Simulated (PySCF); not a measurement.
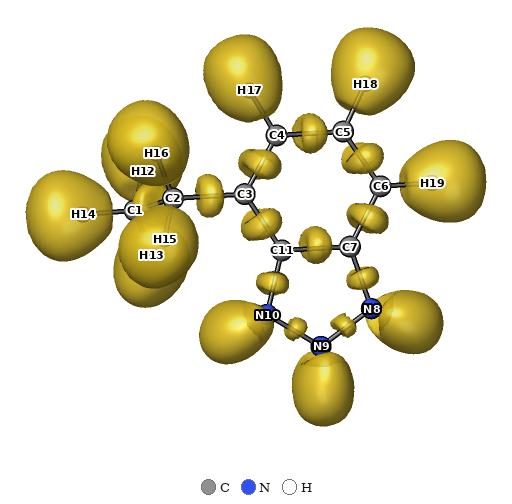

*C$_{8}$H$_{8}$N$_{3}$ (charge −1). Isosurface of the electron localisation function at 0.8 (yellow), seen across its widest extent. Only the valence region is drawn (cores and ρ < 0.01 e/Å³ removed).*

Geometry: GFN2-xTB.

Method: PySCF 2.14.0, PBE0/pcSseg-1, SCF density, gas phase, non-relativistic.

```xyz
19

C     2.5564    0.1258   -0.5052
C     1.6282    0.4995    0.6506
C     0.2236    0.0454    0.3658
C    -0.2922   -1.1251    0.8771
C    -1.5937   -1.5619    0.5831
C    -2.4300   -0.8442   -0.2379
C    -1.9419    0.3455   -0.7774
N    -2.4766    1.2734   -1.6032
N    -1.5554    2.1926   -1.7847
N    -0.4352    1.9538   -1.1405
C    -0.6108    0.7888   -0.4759
H     2.5682   -0.9544   -0.6477
H     2.1943    0.5916   -1.4182
H     3.5759    0.4645   -0.3167
H     1.6340    1.5860    0.7667
H     1.9927    0.0434    1.5783
H     0.3241   -1.7341    1.5329
H    -1.9378   -2.4941    1.0214
H    -3.4335   -1.1872   -0.4608
```

Q: What do the ELF domains correspond to?

A: The ELF exceeds this value in eight regions between bonded C–C atoms (shared pairs), two regions between bonded C–N atoms (shared pairs), two regions between bonded N–N atoms (shared pairs), eight regions around hydrogen nuclei and three lobes on N, pointing away from the bonds (lone pairs).

Values along some short contacts:
N–N (1.31 Å): the ELF peaks at about 0.90 between the atoms, as expected for a covalent bond. C–N (1.35 Å): the ELF peaks at about 0.90 between the atoms: a covalent bond.

Time and hardware: the PBE0/pcSseg-1 NMR shielding run behind this (19 atoms in its input) took 2.6 min of wall time on one thread (processor not recorded).
